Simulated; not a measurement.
## Single-point calculation of GdSn3

System: GdSn3 (4 atoms in the cell).
Method: DFT PBEsol, scalar-relativistic, plane waves, PAW, spin-polarised.

The structure was built on a prototype by a generator; it need not be a known phase. Figures and captions count atoms from 1; the log counts them from 0 in places.

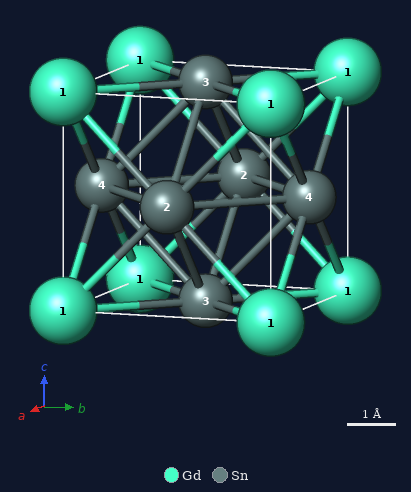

*The structure as given in the input (ball-and-stick view of the cell of the calculation, seen slightly off an axis; atoms are numbered from 1 in the order of the input). An atom can appear more than once, as a periodic image.*

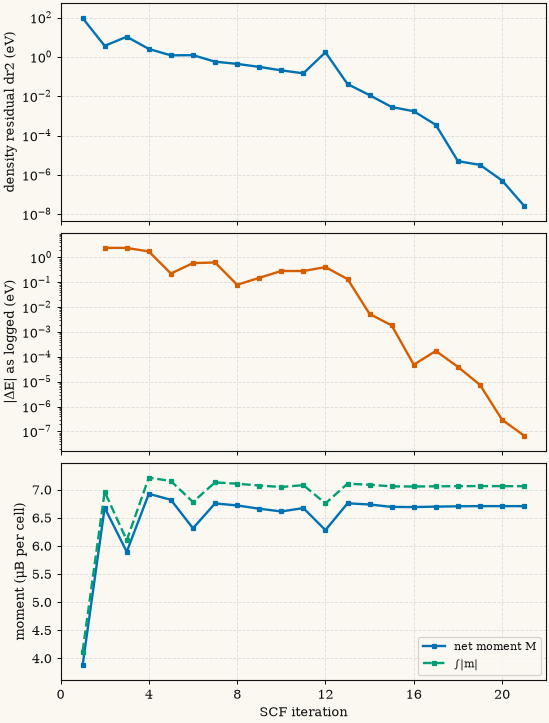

*Convergence of the self-consistent field: density residual dr2, size of the energy change and magnetic moment against the SCF iteration.*

The residual falls unevenly and jumps up by a factor of two or more 2 times on the way down. The net moment goes from 3.9 to 6.7 μB per cell.

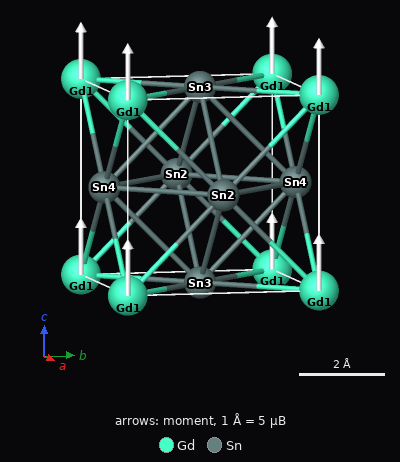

*Magnetic moments of the sites as white arrows (ball-and-stick view of the cell of the calculation, seen slightly off an axis; atoms are numbered from 1 in the order of the input); small moments hardly show. The run is collinear, so the axis drawn is arbitrary.*

Site moments: Gd1 (6.85 μB). They are counted near the atoms and needn't add up to the moment of the cell.

The input and output of the run follow.

## Input
```yaml
crystal:
  lattice:
    - [4.68551563, 0.0, 0.0]
    - [0.0, 4.68551563, 0.0]
    - [0.0, 0.0, 4.68551563]
  atoms:
    - { symbol: Gd, position: [0.0, 0.0, 0.0], spin: 7.0 }
    - { symbol: Sn, position: [0.0, 0.5, 0.5] }
    - { symbol: Sn, position: [0.5, 0.5, 0.0] }
    - { symbol: Sn, position: [0.5, 0.0, 0.5] }
basis:
  ecutwfc: 420
kpoints:
  mp_grid: { grid: [4, 4, 4] }
hamiltonian:
  xc: pbesol
scf:
  occupations: { method: gaussian, width: 0.1 }
  lower_state_search: "off"
output:
  forces: true
  stress: true
  eigenvalues: true
  populations: true
  hubbard: { sites: [{ species: Gd, l: f }] }
magnetization:
  spin_polarized: true
```

Run as:
```bash
dft run input.yaml --threads 8 --pin off --max-ram 14336MiB --backend cpu --events-out ev --progress --plain --runs-dir out
```

## What the program printed
```
Gd: projections on atomic orbitals take those of the free atom [Kr 4d10] 4f7 5s2 5p6 5d1 6s2, of charge +0.00 (hamiltonian.pseudopotentials.projection_atoms); the dataset's partial waves leave at most 2.5e-4 of an orbital's norm unspanned inside its sphere
Engine: dft, aarch64-unknown-linux-gnu
Pseudopotentials: kind: paw
Pseudopotential: Gd, paw, valence charge 18, recommended cutoff 420 eV (normal), Gd.paw
Pseudopotential: Sn, paw, valence charge 14, recommended cutoff 420 eV (normal), Sn.paw
Functional definition: PBEsol
  exchange = pbesol_x
  correlation = pbesol_c
Crystal: 4 atoms, lattice volume = 102.866 Å³
Basis set: ecut = 420 eV, 2007 PW (Γ), exchange–correlation on 64×64×64 points (8 copies of the dense FFT grid, shifted against one another)
Bands: 41, of which v1, the nominal top of the filled ones, is band 30 counted from 1 (29 counted from 0)
Symmetry: 48 space group operations
Space group: Pm-3m (ITA 221), of the structure as read, at distance tolerance 4.7e-5 Å
Magnetic group: BNS 221.92 (UNI 1594), of the structure as read, at distance tolerance 4.7e-5 Å
k-points: 10 of 64
Non-local potential: Gd, projectors of the file, l = 0: 3, l = 1: 2, l = 2: 2, l = 3: 3
Non-local potential: Sn, projectors of the file, l = 0: 2, l = 1: 2, l = 2: 2, l = 3: 2
PAW form: soft (Blöchl's): semilocal exchange-correlation on the pseudo side does not see the compensation charge
PAW frozen core: Gd, regenerated for the run's functional, and the local potential with it (the file was generated under x = pbe(κ = 0.804, μ = 0.2195149727645171), c = pbe(β = 0.06672455060314922))
PAW frozen core: Sn, regenerated for the run's functional, and the local potential with it (the file was generated under x = pbe(κ = 0.804, μ = 0.2195149727645171), c = pbe(β = 0.06672455060314922))
PAW one-centre angular grid: Gd, 590 points (default); XC on 64 Gauss nodes
PAW one-centre angular grid: Sn, 590 points (default); XC on 64 Gauss nodes
Initial density: superposition of atomic densities (chi_scale 0.1, normalization cell, long waves kept (reshape's long-wave potential 0.00 eV rms))
Starting moments: Σ|m| = 7 μB on 1 of 4 sites
Initial wavefunctions: pseudopotential atomic-orbital guess
Functional: x = pbesol(κ = 0.804, μ = 0.12345679012345678), c = pbesol(β = 0.046)
SCF iter   1: F=—  HF=-27080.520016 eV  |F-HF|=—  |Δ(HF+E_count)|=         —  Δρ=1.44e-1 (↑1.39e-1 ↓1.44e-1)  dr2=9.51e1  dr2_m=2.78e0  M=3.874 μB ∫|m|=4.122 μB  β_m=0.05  ethr=3.10e-3  ⟨swp⟩=7.5  Hψ=3334  notcnv=0
Mixer restart at iter 1: flushing history
preconditioner: auto → Kerker (q_TF=auto, 2.494 Å⁻¹)  [metal: Δε(μ)=0.003 eV  Ē_g=15.656 eV  σ=0.100 eV  W_gap=0.02  n_scr=26 (ndim 8)  ℏωp=27.9 eV  f_vac=0.000  D(μ)=29.07/eV (n_scr^D=618)]
spin=Collinear: Kerker preconditioning applied to the charge; magnetization (m = ρ↑ − ρ↓) channel mixes plain (no charge-response kernel on spin).
SCF iter   2: F=—  HF=-27078.076441 eV  |F-HF|=—  |Δ(HF+E_count)|=    2.44e0  Δρ=1.28e-1 (↑1.24e-1 ↓1.28e-1)  dr2=3.66e0  dr2_m=1.47e1  M=6.680 μB ∫|m|=6.963 μB  β_m=1.00  ethr=3.10e-3  ⟨swp⟩=3.0  Hψ=1700  notcnv=0  defer=51
SCF iter   3: F=—  HF=-27075.668045 eV  |F-HF|=—  |Δ(HF+E_count)|=    2.41e0  Δρ=5.26e-2 (↑2.17e-2 ↓5.26e-2)  dr2=1.06e1  dr2_m=2.64e-1  M=5.896 μB ∫|m|=6.101 μB  β_m=0.21  ethr=3.10e-3  ⟨swp⟩=2.4  Hψ=1766  notcnv=0  defer=44
Mixer restart at iter 3: flushing history
SCF iter   4: F=—  HF=-27077.404930 eV  |F-HF|=—  |Δ(HF+E_count)|=    1.74e0  Δρ=5.86e-2 (↑1.12e-2 ↓5.86e-2)  dr2=2.54e0  dr2_m=9.39e-1  M=6.927 μB ∫|m|=7.215 μB  β_m=0.39  ethr=3.10e-3  ⟨swp⟩=3.1  Hψ=1773  notcnv=0  defer=50
Mixer restart at iter 4: flushing history
SCF iter   5: F=—  HF=-27077.178612 eV  |F-HF|=—  |Δ(HF+E_count)|=   2.26e-1  Δρ=3.64e-2 (↑8.88e-3 ↓3.64e-2)  dr2=1.20e0  dr2_m=3.45e-1  M=6.820 μB ∫|m|=7.154 μB  β_m=0.87  ethr=3.10e-3  ⟨swp⟩=2.4  Hψ=1212  notcnv=0  defer=50
Mixer restart at iter 5: flushing history
SCF iter   6: F=—  HF=-27077.770461 eV  |F-HF|=—  |Δ(HF+E_count)|=   5.92e-1  Δρ=2.01e-2 (↑7.53e-3 ↓2.01e-2)  dr2=1.23e0  dr2_m=1.16e-1  M=6.314 μB ∫|m|=6.781 μB  β_m=0.20  ethr=1.99e-3  ⟨swp⟩=2.6  Hψ=1155  notcnv=0  defer=51
Mixer restart at iter 6: flushing history
SCF iter   7: F=—  HF=-27078.398142 eV  |F-HF|=—  |Δ(HF+E_count)|=   6.28e-1  Δρ=1.83e-2 (↑7.41e-3 ↓1.83e-2)  dr2=5.71e-1  dr2_m=3.85e-2  M=6.756 μB ∫|m|=7.130 μB  β_m=0.19  ethr=1.99e-3  ⟨swp⟩=2.3  Hψ=1070  notcnv=0  defer=49
Mixer restart at iter 7: flushing history
SCF iter   8: F=—  HF=-27078.477705 eV  |F-HF|=—  |Δ(HF+E_count)|=   7.96e-2  Δρ=1.44e-2 (↑7.08e-3 ↓1.44e-2)  dr2=4.42e-1  dr2_m=1.83e-2  M=6.720 μB ∫|m|=7.106 μB  β_m=0.33  ethr=9.52e-4  ⟨swp⟩=1.5  Hψ=874  notcnv=0  defer=52
Mixer restart at iter 8: flushing history
SCF iter   9: F=—  HF=-27078.628619 eV  |F-HF|=—  |Δ(HF+E_count)|=   1.51e-1  Δρ=9.38e-3 (↑6.59e-3 ↓9.38e-3)  dr2=3.10e-1  dr2_m=2.99e-3  M=6.662 μB ∫|m|=7.074 μB  β_m=0.67  ethr=7.37e-4  ⟨swp⟩=1.5  Hψ=844  notcnv=0  defer=52
Mixer restart at iter 9: flushing history
SCF iter  10: F=—  HF=-27078.914260 eV  |F-HF|=—  |Δ(HF+E_count)|=   2.86e-1  Δρ=5.54e-3 (↑5.54e-3 ↓5.39e-3)  dr2=2.07e-1  dr2_m=1.77e-4  M=6.613 μB ∫|m|=7.048 μB  β_m=0.30  ethr=5.17e-4  ⟨swp⟩=1.6  Hψ=945  notcnv=0  defer=51
Mixer restart at iter 10: flushing history
spin-set hold released at iteration 10 (site moments contracting): the magnetisation degrees of freedom join the quasi-Newton model from the next iteration; the mixer history was flushed
SCF iter  11: F=—  HF=-27079.198245 eV  |F-HF|=—  |Δ(HF+E_count)|=   2.84e-1  Δρ=6.62e-3 (↑4.22e-3 ↓6.62e-3)  dr2=1.46e-1  dr2_m=2.29e-3  M=6.673 μB ∫|m|=7.081 μB  β_m=0.65  ethr=3.46e-4  ⟨swp⟩=1.5  Hψ=861  notcnv=0  defer=51
SCF iter  12: F=—  HF=-27079.607485 eV  |F-HF|=—  |Δ(HF+E_count)|=   4.09e-1  Δρ=3.55e-2 (↑4.26e-3 ↓3.55e-2)  dr2=1.72e0  dr2_m=2.52e-1  M=6.281 μB ∫|m|=6.756 μB  β_m=0.41  ethr=2.43e-4  ⟨swp⟩=2.7  Hψ=1602  notcnv=0  defer=57  recentre
SCF iter  13: F=—  HF=-27079.472186 eV  |F-HF|=—  |Δ(HF+E_count)|=   1.35e-1  Δρ=5.31e-3 (↑1.00e-3 ↓5.31e-3)  dr2=4.15e-2  dr2_m=5.75e-3  M=6.758 μB ∫|m|=7.107 μB  β_m=0.51  ethr=2.43e-4  ⟨swp⟩=2.8  Hψ=1764  notcnv=0  defer=52
SCF iter  14: F=—  HF=-27079.466843 eV  |F-HF|=—  |Δ(HF+E_count)|=   5.34e-3  Δρ=2.48e-3 (↑6.64e-4 ↓2.48e-3)  dr2=1.13e-2  dr2_m=1.07e-3  M=6.737 μB ∫|m|=7.088 μB  β_m=0.70  ethr=6.91e-5  ⟨swp⟩=1.1  Hψ=781  notcnv=0  defer=52
SCF iter  15: F=—  HF=-27079.465002 eV  |F-HF|=—  |Δ(HF+E_count)|=   1.84e-3  Δρ=1.28e-3 (↑3.25e-4 ↓1.28e-3)  dr2=2.81e-3  dr2_m=3.05e-4  M=6.694 μB ∫|m|=7.059 μB  β_m=0.85  ethr=1.88e-5  ⟨swp⟩=1.9  Hψ=1076  notcnv=0  defer=52
SCF iter  16: F=—  HF=-27079.464954 eV  |F-HF|=—  |Δ(HF+E_count)|=   4.87e-5  Δρ=1.10e-3 (↑1.30e-4 ↓1.10e-3)  dr2=1.72e-3  dr2_m=2.57e-4  M=6.691 μB ∫|m|=7.057 μB  β_m=0.65  ethr=4.68e-6  ⟨swp⟩=1.0  Hψ=763  notcnv=0  defer=52
SCF iter  17: F=—  HF=-27079.464781 eV  |F-HF|=—  |Δ(HF+E_count)|=   1.73e-4  Δρ=5.00e-4 (↑3.42e-5 ↓5.00e-4)  dr2=3.47e-4  dr2_m=5.68e-5  M=6.699 μB ∫|m|=7.060 μB  β_m=0.52  ethr=2.86e-6  ⟨swp⟩=1.0  Hψ=763  notcnv=0  defer=52
SCF iter  18: F=—  HF=-27079.464741 eV  |F-HF|=—  |Δ(HF+E_count)|=   3.96e-5  Δρ=5.17e-5 (↑2.95e-5 ↓5.17e-5)  dr2=4.96e-6  dr2_m=1.18e-6  M=6.705 μB ∫|m|=7.063 μB  β_m=0.67  ethr=5.78e-7  ⟨swp⟩=1.3  Hψ=778  notcnv=0  defer=52
SCF iter  19: F=—  HF=-27079.464749 eV  |F-HF|=—  |Δ(HF+E_count)|=   7.45e-6  Δρ=4.95e-5 (↑7.32e-6 ↓4.95e-5)  dr2=3.21e-6  dr2_m=5.32e-7  M=6.708 μB ∫|m|=7.064 μB  β_m=0.82  ethr=8.26e-9  ⟨swp⟩=2.0  Hψ=1366  notcnv=0  defer=57
SCF iter  20: F=—  HF=-27079.464748 eV  |F-HF|=—  |Δ(HF+E_count)|=   2.96e-7  Δρ=1.90e-5 (↑3.60e-6 ↓1.90e-5)  dr2=5.14e-7  dr2_m=7.13e-8  M=6.708 μB ∫|m|=7.063 μB  β_m=0.90  ethr=5.34e-9  ⟨swp⟩=1.1  Hψ=766  notcnv=0  defer=57
SCF iter  21: F=-27079.464748 eV  HF=-27079.464748 eV  |F-HF|=2.96e-8  |Δ(HF+E_count)|=   6.76e-8  Δρ=4.27e-6 (↑8.27e-7 ↓4.27e-6)  dr2=2.63e-8  dr2_m=3.56e-9  M=6.707 μB ∫|m|=7.063 μB  ethr=1.67e-10  ⟨swp⟩=9.8  Hψ=3435  notcnv=0
SCF 1 converged in 21 iterations: F = -27079.464748 eV  dr2 = 2.63e-8
  greatest PAW one-centre occupation: 0.998 electrons in one spin orbital (limit 2), on the Gd atom at site 0 (counted from 0), in its partial waves of l = 0
SCF converged after 21 iterations
Magnetization: 6.7074 μB (33.3537 up, 26.6463 down)
Absolute magnetization: 7.0640 μB (∫|ρ↑−ρ↓|, with the PAW one-centre terms)
Spin contamination: 0.2163 ħ² per cell (⟨S²⟩ above its minimum at these occupations)
Per-site moments (μB) at R_I (Å): [(6.847840190592207, 1.3666784485730306), (-0.043192330885857166, 1.3666784485730306), (-0.04319233088585835, 1.3666784485730306), (-0.043192330885857576, 1.3666784485730306)]
Free energy (F): -27079.464748 eV
Harris-Foulkes:  -27079.464748 eV  (|F-HF|=2.96e-8)
Internal energy: -27079.448814 eV  (E = F + TS)
E sigma→0 (E₀):  -27079.456781 eV
Entropy (-TS):   -0.015934 eV (-3.984 meV/atom)
Fermi energy:    12.872715 eV
--- Per-component energies (eV) ---
  E_band       = -182.672962
  E_kinetic    = 963.261191
  E_local      = -4272.865073  (includes V_loc(G=0)·N_el)
  E_nonlocal   = 207.389500
  E_hartree    = 2318.806492
  E_xc         = -1369.596183
  E_vxc        = -543.593866  (∫ρ·V_xc dr)
  E_paw        = -18545.742333  (= ΣΔE_a)
  E_vpaw       = -1174.483745  (= ΣTr[D̂ρ^β])
  E_aug_tail   = -0.000001  (compensation charges beyond the density's cutoff)
  E_ewald      = -6382.218096
  E_core_change = 1.515690  (= ΣΔE_core)
  E_smearing   = -0.015934  (= −TS)
  E_closure    = 0.000000  (closes the sum)
  Σ components = -27079.464748   (vs F -27079.464748, Δ=0.00e0)
--- Forces (eV/Å), atoms counted from 1 ---
  atom   1  Gd    -0.00000000     0.00000000    -0.00000000
  atom   2  Sn     0.00000000     0.00000000     0.00000000
  atom   3  Sn     0.00000000     0.00000000     0.00000000
  atom   4  Sn    -0.00000000    -0.00000000     0.00000000
  max |Σ_I F_I| component: 7.31e-29 eV/Å
--- Stress (GPa, compression-positive) ---
       -1.778191      -0.000000       0.000000
       -0.000000      -1.778191      -0.000000
        0.000000      -0.000000      -1.778191
  P = ⅓ Tr σ = -1.7782 GPa (-17.782 kbar)
--- Band table (eV; the first three rows and the last of 20) ---
  k-point 0 ↑: bands = ["-32.2566", "-9.7635", "-9.7635", "-9.7635", "-8.6884", "-8.6884", "-8.6884", "-8.6879", "-8.5572", "-8.5572", "-8.5151", "-8.5151", "-8.5151", "-8.5148", "-8.5148", "-8.4137", "-8.4137", "-8.4137", "-8.3953", "1.9877", "7.5603", "7.5603", "8.4372", "8.4372", "8.4372", "8.4738", "8.4738", "8.4738", "8.4852", "9.9586", "9.9586", "9.9586", "14.1592", "14.1592", "14.1592", "14.2259", "14.8326", "14.8326", "14.8683", "14.8683", "14.8683"]
  k-point 1 ↑: bands = ["-32.2563", "-9.7985", "-9.7804", "-9.7804", "-8.6836", "-8.6554", "-8.6472", "-8.6472", "-8.5500", "-8.5365", "-8.5312", "-8.5199", "-8.5137", "-8.4967", "-8.4967", "-8.4537", "-8.4537", "-8.4139", "-8.4137", "2.4540", "5.9670", "7.7760", "8.4579", "8.4579", "8.4705", "8.4835", "8.4835", "8.4842", "8.5808", "10.0236", "10.0236", "11.1552", "12.1187", "13.0405", "13.0405", "14.2323", "14.9161", "15.7254", "16.2616", "16.2616", "16.3653"]
  k-point 2 ↑: bands = ["-32.2560", "-9.8323", "-9.7966", "-9.7966", "-8.6785", "-8.6037", "-8.5690", "-8.5512", "-8.5512", "-8.5502", "-8.5502", "-8.5419", "-8.5249", "-8.5163", "-8.5010", "-8.4771", "-8.4771", "-8.4437", "-8.4137", "3.4668", "4.2916", "7.9814", "8.4711", "8.4711", "8.4714", "8.4832", "8.5025", "8.5025", "8.9038", "10.0568", "10.0568", "10.7517", "12.7355", "12.7355", "12.8621", "13.5901", "14.3110", "15.3255", "15.4691", "15.4691", "19.4317"]
  k-point 9 ↓: bands = ["-29.2611", "-8.6376", "-8.6376", "-8.6376", "-8.6015", "-8.6015", "-8.6015", "-8.6015", "-8.5344", "-8.5344", "-8.5344", "-8.4995", "-8.4995", "-8.4212", "-8.4212", "-8.4212", "-7.6383", "-7.6383", "-7.6383", "5.5695", "5.5695", "5.5695", "7.7777", "9.4785", "9.4785", "9.4785", "13.4306", "13.4306", "13.4306", "13.5032", "13.5032", "13.5032", "13.5772", "14.0475", "16.2195", "16.2195", "17.1022", "17.1022", "17.1022", "18.8778", "18.8778"]
--- Löwdin populations: 4 sites ---
  site symbol       q [e]    m [muB]
     0     Gd     17.8979     6.9206
     1     Sn     13.9918    -0.0682
     2     Sn     13.9918    -0.0682
     3     Sn     13.9918    -0.0682
  spilling = 0.002112 (of n_electrons = 60.000000)
--- Occupation matrices: 1 shell (Löwdin-built; ε = 2.00e-2, provisional) ---
  Gd0 f_4F: site group Oh (m-3m)
  Gd0 f_4F up     Tr n = 6.9919  λ = 0.998 0.998 0.998 0.999 0.999 0.999 0.999  [7× z3 0.14 (T1u 0.43) T1u(0.43)]
  Gd0 f_4F dn     Tr n = 0.2475  λ = 0.020 0.021 0.021 0.021 0.054 0.054 0.054  [4× z3 0.25 (T1u 0.75) T1u(0.75) | 3× z(x2-y2) 0.33 (T2u 1.00) T2u(1.00)]
  Tr n, λ and their labels are of the run-group-symmetrised matrices; stabiliser: 48 of 96 elements of G0×{1,Θ} (closed), max defect 4.1e-15 at τ = 4.2e-3
```

## Summary

- outcome: converged
- space group (tolerance 0.01 Å): Pm-3m (221)
- electrons treated: 60
- free energy: −27079.4647 eV
- Fermi energy: 12.873 eV
- gap on the k-point mesh: none (metallic)
- net moment of the cell: 6.71 μB
- integrated absolute moment: 7.06 μB
- pressure: −1.78 GPa
- largest force (length of the vector): under 0.001 eV/Å
- hardware: 8 threads of Arm Neoverse V2, 24 GiB of memory available, shared host
- wall time: 1.7 s (CPU time 9.9 s)
- peak memory: 0.52 GiB

The electronic state found may not be the lowest one.
